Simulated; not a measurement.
Consider BeGe (built on the sites of a database entry of CaPb), space group P4/mmm.

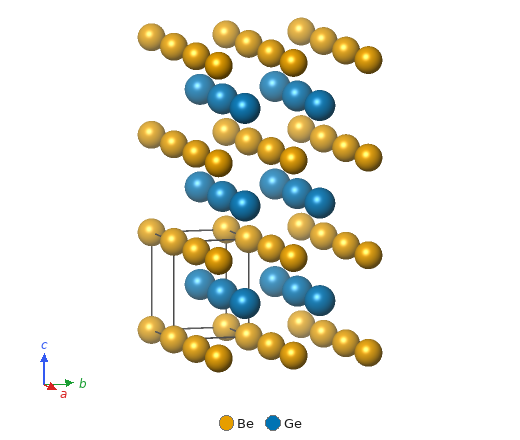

The structure (beryllium orange, germanium blue). 3×2×3 cells are drawn. Some periodic images of atoms are drawn too.

```yaml
crystal:
  lattice:
    - [2.79345, 0.00000, 0.00000]
    - [0.00000, 2.79345, 0.00000]
    - [0.00000, 0.00000, 3.51669]
  atoms:
    - { symbol: Be, position: [0.00000, 0.00000, 0.00000] }
    - { symbol: Ge, position: [0.50000, 0.50000, 0.50000] }
```

Method: DFT PBE, scalar-relativistic, plane waves, norm-conserving pseudopotentials. Settings: cutoff 1800 eV, 16×16×12 k-mesh, Methfessel-Paxton occupations, smearing width 0.15 eV. With no gap, or one that is small against the smearing, the frequencies hang on the k mesh and the smearing, most of all near Kohn anomalies. The starting cell was built on a prototype and not taken from a measurement, so the phase need not exist.

Patterns of degenerate modes are one choice out of their space.

Question: What does the calculation give for the vibrational modes at Γ?

2 atoms give 6 modes, of which three are translations at zero and 3 are optical. In the optical mode the centre of mass rests, so Be takes the share M(Ge)/(M(Be) + M(Ge)) = 89 % of the kinetic energy. The highest mode in this list at Γ lies at 293.0 cm⁻¹.

The modes at Γ (shares of kinetic energy by element, %):

```csv
mode,frequency (cm⁻¹),symmetry,Be %,Ge %
1,0.0,acoustic,11,89
2,0.0,acoustic,11,89
3,0.0,acoustic,11,89
4,20.9,Eu,89,11
5,20.9,Eu,89,11
6,293.0,A2u,89,11
```

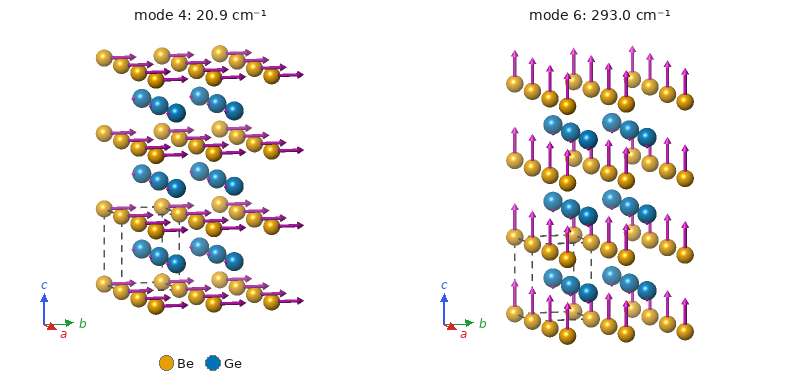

Displacement patterns of modes 4 and 6 at Γ; arrows are exaggerated. 3×2×3 cells are drawn.

Cost of the run (DFPT phonons, PBE, BeGe, 2 atoms, k-mesh 16×16×12, cutoff 1800 eV): 2.2 min of wall time on 4 threads of Arm Neoverse V2, shared host.

[Logs are printed without paths, hosts, clocks, repeated set-up lines and the standing remarks that a program may print on its own settings, such as how far it seeks lower states.]

[Hosts, paths, dates, database ids (printed as entryN), source tags and the programs' standing remarks are cut or masked in the printed files.]
